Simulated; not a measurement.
**Molecular dynamics, with input and output: AlH₂F₂ (part 1 of 5)**

AlH₂F₂, multiplicity 2, computed with UKS LDA/cc-pVDZ.

It belongs to a series of runs on one base structure; here: dynamics from the highest image of the converged band. Figures and captions count atoms from 1; the log counts them from 0 in places.

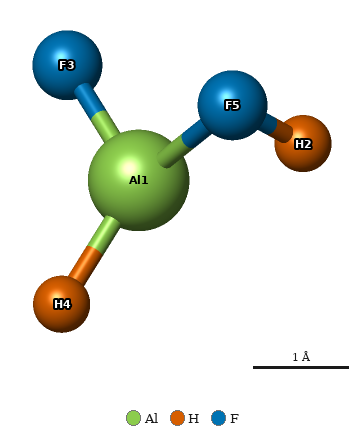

*The structure as given in the input (ball-and-stick view, seen at a tilt; atoms are numbered from 1 in the order of the input). Sticks mark near contacts.*

Bond lengths as drawn: Al–F 1.69 to 1.90 Å, Al–H 1.60 Å and F–H 1.17 Å.

The input:
```yaml
crystal:
  periodic: [false, false, false]
  atoms:
    - { symbol: Al, position_ang: [0.109504, -0.213041, 0.260775] }
    - { symbol: H, position_ang: [0.465813, -0.19932, 2.100422] }
    - { symbol: F, position_ang: [0.981361, 0.897801, -0.663844] }
    - { symbol: H, position_ang: [-1.068691, -1.073112, -0.393648] }
    - { symbol: F, position_ang: [-0.375489, 0.587673, 1.911295] }
magnetization:
  spin_polarized: true
  initial_magnetization: 1
basis:
  gaussian: { orbitals: cc-pVDZ }
hamiltonian:
  xc: lda
md:
  timestep: 0.5
  n_steps: 200
  ensemble: nve
  temperature: 100.0
  initial_velocities: maxwell_boltzmann
  seed: 3996
```

Hardware: 1 thread of Arm Neoverse V1, 24 GiB of memory available, shared host.

Launch command:
```bash
dft run input.yaml --threads 1 --pin off --max-ram 2048MiB --backend cpu --events-out ev --progress --plain --runs-dir out
```

The program's output:
```
Engine: dft, aarch64-unknown-linux-gnu
Functional definition: SPW92
  exchange = slater_x
  correlation = pw_c
641 factors; their error is unknown
mean field evaluation 1: about -11997.0060 eV, gradient 2.9e1 eV
mean field evaluation 2: about -11976.7561 eV, gradient 8.3e1 eV
mean field evaluation 4: about -11999.6455 eV, gradient 6.4e0 eV
mean field evaluation 8: about -11999.7389 eV, gradient 7.7e-2 eV
mean field -11999.73895591 eV, -440.9822729145 hartree, gradient 4.8e-5 eV, S^2 0.750749; 0 other end points of the search recorded, 0 dependent functions left out
the calculation of the forces begins
reference -11999.73899438 eV, -440.9822743282 hartree; 17, 16 occupied and 39, 40 virtual orbitals, 641 factors
md step     0: t =     0.00 fs  T =   100.0 K  F+E_penalty+E_count = -11999.73895591 eV  E_kin = 0.038778 eV  conserved = -11999.70017791 eV  (25 SCF iters)
these checks for a lower state are left out or cut short: starts, cluster_reference, orbital_swaps, neighbouring_geometries, increment
641 factors; their error is unknown
mean field evaluation 16: about -11999.7758 eV, gradient 1.8e-1 eV
mean field -11999.73823878 eV, -440.9822465605 hartree, gradient 8.6e-6 eV, S^2 0.750748; 0 other end points of the search recorded, 0 dependent functions left out
the calculation of the forces begins
reference -11999.73827724 eV, -440.9822479737 hartree; 17, 16 occupied and 39, 40 virtual orbitals, 641 factors
md step     1: t =     0.50 fs  T =    98.2 K  F+E_penalty+E_count = -11999.73823878 eV  E_kin = 0.038064 eV  conserved = -11999.70017501 eV  (23 SCF iters)
[... from here on the SCF iterations and repeated set-up lines of each step are left out, up to the last step ...]
md step     2: t =     1.00 fs  T =    94.8 K  F+E_penalty+E_count = -11999.73692399 eV  E_kin = 0.036755 eV  conserved = -11999.70016871 eV  (22 SCF iters)
md step     3: t =     1.50 fs  T =    90.1 K  F+E_penalty+E_count = -11999.73511439 eV  E_kin = 0.034955 eV  conserved = -11999.70015947 eV  (22 SCF iters)
md step     4: t =     2.00 fs  T =    84.6 K  F+E_penalty+E_count = -11999.73295965 eV  E_kin = 0.032811 eV  conserved = -11999.70014825 eV  (22 SCF iters)
md step     5: t =     2.50 fs  T =    78.7 K  F+E_penalty+E_count = -11999.73064345 eV  E_kin = 0.030508 eV  conserved = -11999.70013556 eV  (23 SCF iters)
md step     6: t =     3.00 fs  T =    72.8 K  F+E_penalty+E_count = -11999.72836964 eV  E_kin = 0.028247 eV  conserved = -11999.70012290 eV  (23 SCF iters)
md step     7: t =     3.50 fs  T =    67.6 K  F+E_penalty+E_count = -11999.72634310 eV  E_kin = 0.026232 eV  conserved = -11999.70011107 eV  (23 SCF iters)
md step     8: t =     4.00 fs  T =    63.6 K  F+E_penalty+E_count = -11999.72475319 eV  E_kin = 0.024652 eV  conserved = -11999.70010124 eV  (23 SCF iters)
md step     9: t =     4.50 fs  T =    61.0 K  F+E_penalty+E_count = -11999.72375708 eV  E_kin = 0.023663 eV  conserved = -11999.70009420 eV  (23 SCF iters)
md step    10: t =     5.00 fs  T =    60.3 K  F+E_penalty+E_count = -11999.72346737 eV  E_kin = 0.023377 eV  conserved = -11999.70009041 eV  (23 SCF iters)
md step    11: t =     5.50 fs  T =    61.5 K  F+E_penalty+E_count = -11999.72394444 eV  E_kin = 0.023854 eV  conserved = -11999.70009000 eV  (23 SCF iters)
md step    12: t =     6.00 fs  T =    64.7 K  F+E_penalty+E_count = -11999.72519440 eV  E_kin = 0.025102 eV  conserved = -11999.70009273 eV  (24 SCF iters)
md step    13: t =     6.50 fs  T =    69.8 K  F+E_penalty+E_count = -11999.72717275 eV  E_kin = 0.027075 eV  conserved = -11999.70009804 eV  (29 SCF iters)
md step    14: t =     7.00 fs  T =    76.6 K  F+E_penalty+E_count = -11999.72979302 eV  E_kin = 0.029688 eV  conserved = -11999.70010513 eV  (29 SCF iters)
md step    15: t =     7.50 fs  T =    84.7 K  F+E_penalty+E_count = -11999.73293914 eV  E_kin = 0.032826 eV  conserved = -11999.70011295 eV  (29 SCF iters)
md step    16: t =     8.00 fs  T =    93.8 K  F+E_penalty+E_count = -11999.73648070 eV  E_kin = 0.036360 eV  conserved = -11999.70012078 eV  (29 SCF iters)
md step    17: t =     8.50 fs  T =   103.6 K  F+E_penalty+E_count = -11999.74028765 eV  E_kin = 0.040160 eV  conserved = -11999.70012758 eV  (28 SCF iters)
md step    18: t =     9.00 fs  T =   113.8 K  F+E_penalty+E_count = -11999.74424514 eV  E_kin = 0.044113 eV  conserved = -11999.70013264 eV  (28 SCF iters)
md step    19: t =     9.50 fs  T =   124.1 K  F+E_penalty+E_count = -11999.74826530 eV  E_kin = 0.048130 eV  conserved = -11999.70013546 eV  (28 SCF iters)
md step    20: t =    10.00 fs  T =   134.5 K  F+E_penalty+E_count = -11999.75229552 eV  E_kin = 0.052160 eV  conserved = -11999.70013582 eV  (26 SCF iters)
md step    21: t =    10.50 fs  T =   144.9 K  F+E_penalty+E_count = -11999.75632271 eV  E_kin = 0.056189 eV  conserved = -11999.70013376 eV  (28 SCF iters)
md step    22: t =    11.00 fs  T =   155.4 K  F+E_penalty+E_count = -11999.76037308 eV  E_kin = 0.060244 eV  conserved = -11999.70012957 eV  (28 SCF iters)
md step    23: t =    11.50 fs  T =   166.0 K  F+E_penalty+E_count = -11999.76450797 eV  E_kin = 0.064384 eV  conserved = -11999.70012377 eV  (28 SCF iters)
md step    24: t =    12.00 fs  T =   177.2 K  F+E_penalty+E_count = -11999.76881629 eV  E_kin = 0.068699 eV  conserved = -11999.70011700 eV  (28 SCF iters)
md step    25: t =    12.50 fs  T =   189.0 K  F+E_penalty+E_count = -11999.77340441 eV  E_kin = 0.073294 eV  conserved = -11999.70010991 eV  (28 SCF iters)
md step    26: t =    13.00 fs  T =   201.9 K  F+E_penalty+E_count = -11999.77838534 eV  E_kin = 0.078282 eV  conserved = -11999.70010343 eV  (29 SCF iters)
md step    27: t =    13.50 fs  T =   216.0 K  F+E_penalty+E_count = -11999.78386686 eV  E_kin = 0.083769 eV  conserved = -11999.70009807 eV  (29 SCF iters)
md step    28: t =    14.00 fs  T =   231.7 K  F+E_penalty+E_count = -11999.78994197 eV  E_kin = 0.089848 eV  conserved = -11999.70009434 eV  (29 SCF iters)
md step    29: t =    14.50 fs  T =   249.1 K  F+E_penalty+E_count = -11999.79668098 eV  E_kin = 0.096588 eV  conserved = -11999.70009251 eV  (29 SCF iters)
md step    30: t =    15.00 fs  T =   268.3 K  F+E_penalty+E_count = -11999.80412688 eV  E_kin = 0.104034 eV  conserved = -11999.70009265 eV  (28 SCF iters)
md step    31: t =    15.50 fs  T =   289.3 K  F+E_penalty+E_count = -11999.81229383 eV  E_kin = 0.112199 eV  conserved = -11999.70009463 eV  (28 SCF iters)
md step    32: t =    16.00 fs  T =   312.2 K  F+E_penalty+E_count = -11999.82116881 eV  E_kin = 0.121071 eV  conserved = -11999.70009819 eV  (28 SCF iters)
md step    33: t =    16.50 fs  T =   336.8 K  F+E_penalty+E_count = -11999.83071551 eV  E_kin = 0.130613 eV  conserved = -11999.70010290 eV  (28 SCF iters)
md step    34: t =    17.00 fs  T =   363.0 K  F+E_penalty+E_count = -11999.84087988 eV  E_kin = 0.140772 eV  conserved = -11999.70010837 eV  (29 SCF iters)
md step    35: t =    17.50 fs  T =   390.6 K  F+E_penalty+E_count = -11999.85159590 eV  E_kin = 0.151482 eV  conserved = -11999.70011404 eV  (29 SCF iters)
md step    36: t =    18.00 fs  T =   419.5 K  F+E_penalty+E_count = -11999.86279209 eV  E_kin = 0.162672 eV  conserved = -11999.70011990 eV  (29 SCF iters)
md step    37: t =    18.50 fs  T =   449.4 K  F+E_penalty+E_count = -11999.87439535 eV  E_kin = 0.174270 eV  conserved = -11999.70012555 eV  (29 SCF iters)
md step    38: t =    19.00 fs  T =   480.2 K  F+E_penalty+E_count = -11999.88633521 eV  E_kin = 0.186204 eV  conserved = -11999.70013084 eV  (29 SCF iters)
md step    39: t =    19.50 fs  T =   511.7 K  F+E_penalty+E_count = -11999.89854561 eV  E_kin = 0.198410 eV  conserved = -11999.70013585 eV  (26 SCF iters)
md step    40: t =    20.00 fs  T =   543.7 K  F+E_penalty+E_count = -11999.91096467 eV  E_kin = 0.210824 eV  conserved = -11999.70014043 eV  (29 SCF iters)
md step    41: t =    20.50 fs  T =   576.1 K  F+E_penalty+E_count = -11999.92353408 eV  E_kin = 0.223389 eV  conserved = -11999.70014483 eV  (29 SCF iters)
md step    42: t =    21.00 fs  T =   608.7 K  F+E_penalty+E_count = -11999.93619645 eV  E_kin = 0.236047 eV  conserved = -11999.70014927 eV  (29 SCF iters)
md step    43: t =    21.50 fs  T =   641.4 K  F+E_penalty+E_count = -11999.94889247 eV  E_kin = 0.248739 eV  conserved = -11999.70015382 eV  (28 SCF iters)
md step    44: t =    22.00 fs  T =   674.1 K  F+E_penalty+E_count = -11999.96155869 eV  E_kin = 0.261400 eV  conserved = -11999.70015878 eV  (28 SCF iters)
md step    45: t =    22.50 fs  T =   706.5 K  F+E_penalty+E_count = -11999.97412446 eV  E_kin = 0.273960 eV  conserved = -11999.70016401 eV  (28 SCF iters)
md step    46: t =    23.00 fs  T =   738.4 K  F+E_penalty+E_count = -11999.98651138 eV  E_kin = 0.286342 eV  conserved = -11999.70016968 eV  (28 SCF iters)
md step    47: t =    23.50 fs  T =   769.7 K  F+E_penalty+E_count = -11999.99863220 eV  E_kin = 0.298456 eV  conserved = -11999.70017576 eV  (28 SCF iters)
md step    48: t =    24.00 fs  T =   800.0 K  F+E_penalty+E_count = -12000.01039176 eV  E_kin = 0.310210 eV  conserved = -11999.70018219 eV  (28 SCF iters)
md step    49: t =    24.50 fs  T =   829.1 K  F+E_penalty+E_count = -12000.02168859 eV  E_kin = 0.321500 eV  conserved = -11999.70018872 eV  (28 SCF iters)
md step    50: t =    25.00 fs  T =   856.7 K  F+E_penalty+E_count = -12000.03241809 eV  E_kin = 0.332223 eV  conserved = -11999.70019526 eV  (28 SCF iters)
md step    51: t =    25.50 fs  T =   882.7 K  F+E_penalty+E_count = -12000.04247556 eV  E_kin = 0.342274 eV  conserved = -11999.70020125 eV  (27 SCF iters)
md step    52: t =    26.00 fs  T =   906.6 K  F+E_penalty+E_count = -12000.05176162 eV  E_kin = 0.351555 eV  conserved = -11999.70020681 eV  (27 SCF iters)
md step    53: t =    26.50 fs  T =   928.3 K  F+E_penalty+E_count = -12000.06018547 eV  E_kin = 0.359974 eV  conserved = -11999.70021155 eV  (27 SCF iters)
md step    54: t =    27.00 fs  T =   947.6 K  F+E_penalty+E_count = -12000.06766980 eV  E_kin = 0.367455 eV  conserved = -11999.70021527 eV  (26 SCF iters)
md step    55: t =    27.50 fs  T =   964.3 K  F+E_penalty+E_count = -12000.07415427 eV  E_kin = 0.373936 eV  conserved = -11999.70021782 eV  (27 SCF iters)
md step    56: t =    28.00 fs  T =   978.3 K  F+E_penalty+E_count = -12000.07959819 eV  E_kin = 0.379379 eV  conserved = -11999.70021913 eV  (27 SCF iters)
md step    57: t =    28.50 fs  T =   989.6 K  F+E_penalty+E_count = -12000.08398218 eV  E_kin = 0.383763 eV  conserved = -11999.70021919 eV  (27 SCF iters)
md step    58: t =    29.00 fs  T =   998.2 K  F+E_penalty+E_count = -12000.08730864 eV  E_kin = 0.387091 eV  conserved = -11999.70021806 eV  (27 SCF iters)
md step    59: t =    29.50 fs  T =  1004.1 K  F+E_penalty+E_count = -12000.08960101 eV  E_kin = 0.389385 eV  conserved = -11999.70021590 eV  (26 SCF iters)
md step    60: t =    30.00 fs  T =  1007.5 K  F+E_penalty+E_count = -12000.09090189 eV  E_kin = 0.390689 eV  conserved = -11999.70021286 eV  (26 SCF iters)
md step    61: t =    30.50 fs  T =  1008.5 K  F+E_penalty+E_count = -12000.09127078 eV  E_kin = 0.391062 eV  conserved = -11999.70020927 eV  (26 SCF iters)
md step    62: t =    31.00 fs  T =  1007.2 K  F+E_penalty+E_count = -12000.09078048 eV  E_kin = 0.390575 eV  conserved = -11999.70020499 eV  (26 SCF iters)
md step    63: t =    31.50 fs  T =  1004.0 K  F+E_penalty+E_count = -12000.08951561 eV  E_kin = 0.389315 eV  conserved = -11999.70020031 eV  (26 SCF iters)
md step    64: t =    32.00 fs  T =   999.0 K  F+E_penalty+E_count = -12000.08756987 eV  E_kin = 0.387375 eV  conserved = -11999.70019529 eV  (27 SCF iters)
md step    65: t =    32.50 fs  T =   992.5 K  F+E_penalty+E_count = -12000.08504486 eV  E_kin = 0.384855 eV  conserved = -11999.70018993 eV  (27 SCF iters)
md step    66: t =    33.00 fs  T =   984.7 K  F+E_penalty+E_count = -12000.08204934 eV  E_kin = 0.381865 eV  conserved = -11999.70018426 eV  (27 SCF iters)
md step    67: t =    33.50 fs  T =   976.1 K  F+E_penalty+E_count = -12000.07869898 eV  E_kin = 0.378521 eV  conserved = -11999.70017824 eV  (27 SCF iters)
md step    68: t =    34.00 fs  T =   966.9 K  F+E_penalty+E_count = -12000.07511624 eV  E_kin = 0.374944 eV  conserved = -11999.70017186 eV  (27 SCF iters)
md step    69: t =    34.50 fs  T =   957.4 K  F+E_penalty+E_count = -12000.07142989 eV  E_kin = 0.371265 eV  conserved = -11999.70016516 eV  (27 SCF iters)
md step    70: t =    35.00 fs  T =   948.0 K  F+E_penalty+E_count = -12000.06777388 eV  E_kin = 0.367616 eV  conserved = -11999.70015827 eV  (27 SCF iters)
md step    71: t =    35.50 fs  T =   939.0 K  F+E_penalty+E_count = -12000.06428510 eV  E_kin = 0.364134 eV  conserved = -11999.70015137 eV  (27 SCF iters)
md step    72: t =    36.00 fs  T =   930.8 K  F+E_penalty+E_count = -12000.06109997 eV  E_kin = 0.360955 eV  conserved = -11999.70014485 eV  (27 SCF iters)
md step    73: t =    36.50 fs  T =   923.7 K  F+E_penalty+E_count = -12000.05834942 eV  E_kin = 0.358211 eV  conserved = -11999.70013883 eV  (27 SCF iters)
md step    74: t =    37.00 fs  T =   918.1 K  F+E_penalty+E_count = -12000.05615389 eV  E_kin = 0.356020 eV  conserved = -11999.70013377 eV  (27 SCF iters)
md step    75: t =    37.50 fs  T =   914.1 K  F+E_penalty+E_count = -12000.05461670 eV  E_kin = 0.354487 eV  conserved = -11999.70013007 eV  (27 SCF iters)
md step    76: t =    38.00 fs  T =   912.1 K  F+E_penalty+E_count = -12000.05381786 eV  E_kin = 0.353690 eV  conserved = -11999.70012810 eV  (27 SCF iters)
md step    77: t =    38.50 fs  T =   912.1 K  F+E_penalty+E_count = -12000.05380827 eV  E_kin = 0.353680 eV  conserved = -11999.70012813 eV  (27 SCF iters)
md step    78: t =    39.00 fs  T =   914.1 K  F+E_penalty+E_count = -12000.05460543 eV  E_kin = 0.354475 eV  conserved = -11999.70013052 eV  (26 SCF iters)
md step    79: t =    39.50 fs  T =   918.2 K  F+E_penalty+E_count = -12000.05618985 eV  E_kin = 0.356055 eV  conserved = -11999.70013491 eV  (27 SCF iters)
md step    80: t =    40.00 fs  T =   924.1 K  F+E_penalty+E_count = -12000.05850566 eV  E_kin = 0.358364 eV  conserved = -11999.70014143 eV  (27 SCF iters)
md step    81: t =    40.50 fs  T =   931.7 K  F+E_penalty+E_count = -12000.06146138 eV  E_kin = 0.361312 eV  conserved = -11999.70014984 eV  (29 SCF iters)
md step    82: t =    41.00 fs  T =   940.7 K  F+E_penalty+E_count = -12000.06493392 eV  E_kin = 0.364774 eV  conserved = -11999.70015969 eV  (29 SCF iters)
md step    83: t =    41.50 fs  T =   950.5 K  F+E_penalty+E_count = -12000.06877464 eV  E_kin = 0.368604 eV  conserved = -11999.70017061 eV  (29 SCF iters)
md step    84: t =    42.00 fs  T =   960.9 K  F+E_penalty+E_count = -12000.07281650 eV  E_kin = 0.372635 eV  conserved = -11999.70018194 eV  (29 SCF iters)
md step    85: t =    42.50 fs  T =   971.4 K  F+E_penalty+E_count = -12000.07688327 eV  E_kin = 0.376690 eV  conserved = -11999.70019318 eV  (27 SCF iters)
md step    86: t =    43.00 fs  T =   981.5 K  F+E_penalty+E_count = -12000.08079870 eV  E_kin = 0.380595 eV  conserved = -11999.70020369 eV  (27 SCF iters)
md step    87: t =    43.50 fs  T =   990.7 K  F+E_penalty+E_count = -12000.08439617 eV  E_kin = 0.384183 eV  conserved = -11999.70021292 eV  (28 SCF iters)
md step    88: t =    44.00 fs  T =   998.8 K  F+E_penalty+E_count = -12000.08752762 eV  E_kin = 0.387307 eV  conserved = -11999.70022040 eV  (28 SCF iters)
md step    89: t =    44.50 fs  T =  1005.3 K  F+E_penalty+E_count = -12000.09007115 eV  E_kin = 0.389845 eV  conserved = -11999.70022577 eV  (28 SCF iters)
md step    90: t =    45.00 fs  T =  1010.1 K  F+E_penalty+E_count = -12000.09193695 eV  E_kin = 0.391708 eV  conserved = -11999.70022881 eV  (28 SCF iters)
md step    91: t =    45.50 fs  T =  1013.1 K  F+E_penalty+E_count = -12000.09307105 eV  E_kin = 0.392842 eV  conserved = -11999.70022943 eV  (28 SCF iters)
md step    92: t =    46.00 fs  T =  1014.1 K  F+E_penalty+E_count = -12000.09345681 eV  E_kin = 0.393229 eV  conserved = -11999.70022780 eV  (28 SCF iters)
md step    93: t =    46.50 fs  T =  1013.2 K  F+E_penalty+E_count = -12000.09311357 eV  E_kin = 0.392890 eV  conserved = -11999.70022398 eV  (28 SCF iters)
md step    94: t =    47.00 fs  T =  1010.6 K  F+E_penalty+E_count = -12000.09209378 eV  E_kin = 0.391875 eV  conserved = -11999.70021859 eV  (28 SCF iters)
md step    95: t =    47.50 fs  T =  1006.4 K  F+E_penalty+E_count = -12000.09047675 eV  E_kin = 0.390265 eV  conserved = -11999.70021198 eV  (28 SCF iters)
md step    96: t =    48.00 fs  T =  1001.0 K  F+E_penalty+E_count = -12000.08836188 eV  E_kin = 0.388157 eV  conserved = -11999.70020474 eV  (28 SCF iters)
md step    97: t =    48.50 fs  T =   994.5 K  F+E_penalty+E_count = -12000.08585985 eV  E_kin = 0.385663 eV  conserved = -11999.70019717 eV  (28 SCF iters)
md step    98: t =    49.00 fs  T =   987.4 K  F+E_penalty+E_count = -12000.08308492 eV  E_kin = 0.382895 eV  conserved = -11999.70019019 eV  (28 SCF iters)
md step    99: t =    49.50 fs  T =   979.8 K  F+E_penalty+E_count = -12000.08014540 eV  E_kin = 0.379961 eV  conserved = -11999.70018407 eV  (26 SCF iters)
md step   100: t =    50.00 fs  T =   972.1 K  F+E_penalty+E_count = -12000.07713737 eV  E_kin = 0.376958 eV  conserved = -11999.70017917 eV  (28 SCF iters)
md step   101: t =    50.50 fs  T =   964.4 K  F+E_penalty+E_count = -12000.07413903 eV  E_kin = 0.373963 eV  conserved = -11999.70017570 eV  (28 SCF iters)
md step   102: t =    51.00 fs  T =   956.8 K  F+E_penalty+E_count = -12000.07120715 eV  E_kin = 0.371033 eV  conserved = -11999.70017373 eV  (28 SCF iters)
md step   103: t =    51.50 fs  T =   949.5 K  F+E_penalty+E_count = -12000.06837572 eV  E_kin = 0.368202 eV  conserved = -11999.70017326 eV  (28 SCF iters)
md step   104: t =    52.00 fs  T =   942.5 K  F+E_penalty+E_count = -12000.06565626 eV  E_kin = 0.365482 eV  conserved = -11999.70017414 eV  (27 SCF iters)
md step   105: t =    52.50 fs  T =   935.7 K  F+E_penalty+E_count = -12000.06304001 eV  E_kin = 0.362864 eV  conserved = -11999.70017603 eV  (28 SCF iters)
md step   106: t =    53.00 fs  T =   929.2 K  F+E_penalty+E_count = -12000.06050183 eV  E_kin = 0.360323 eV  conserved = -11999.70017885 eV  (27 SCF iters)
md step   107: t =    53.50 fs  T =   922.7 K  F+E_penalty+E_count = -12000.05800371 eV  E_kin = 0.357822 eV  conserved = -11999.70018202 eV  (28 SCF iters)
md step   108: t =    54.00 fs  T =   916.3 K  F+E_penalty+E_count = -12000.05550030 eV  E_kin = 0.355315 eV  conserved = -11999.70018535 eV  (28 SCF iters)
md step   109: t =    54.50 fs  T =   909.7 K  F+E_penalty+E_count = -12000.05294284 eV  E_kin = 0.352754 eV  conserved = -11999.70018864 eV  (28 SCF iters)
md step   110: t =    55.00 fs  T =   902.8 K  F+E_penalty+E_count = -12000.05028302 eV  E_kin = 0.350091 eV  conserved = -11999.70019166 eV  (27 SCF iters)
md step   111: t =    55.50 fs  T =   895.6 K  F+E_penalty+E_count = -12000.04747636 eV  E_kin = 0.347282 eV  conserved = -11999.70019420 eV  (28 SCF iters)
md step   112: t =    56.00 fs  T =   887.8 K  F+E_penalty+E_count = -12000.04448501 eV  E_kin = 0.344289 eV  conserved = -11999.70019615 eV  (28 SCF iters)
md step   113: t =    56.50 fs  T =   879.6 K  F+E_penalty+E_count = -12000.04127965 eV  E_kin = 0.341082 eV  conserved = -11999.70019738 eV  (28 SCF iters)
```

Cost: the LDA/cc-pVDZ dynamics run behind this (5 atoms in its input) took 3 min (wall time) on one thread of Arm Neoverse V1. The machine was shared, and the program was a development build.
